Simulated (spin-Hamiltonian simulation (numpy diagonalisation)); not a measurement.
# A muon bound to an electron: polarisation and precession

Computed from the exact levels of a muon and an electron spin that couple to one another. The muon's hyperfine coupling is 1.54 MHz along its axis and 0.790 MHz across it; the field makes 0° with the axis. In the right-hand plot larger points have a larger amplitude, and those under 0.02 are left out.

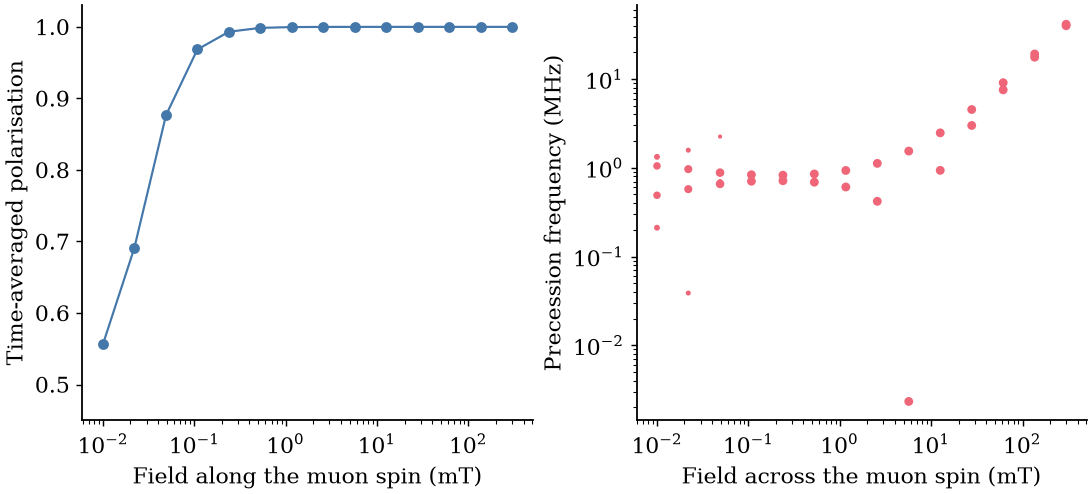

At the lowest field the muon keeps 56 % of its polarisation on average; at 300 mT along its spin it keeps 100 %. The field decouples it from the electron. At 300 mT across the spin two frequencies remain, 39.892 and 41.432 MHz. Their difference, 1.540 MHz, is the coupling for this field direction, |A∥ cos²θ + A⊥ sin²θ|.
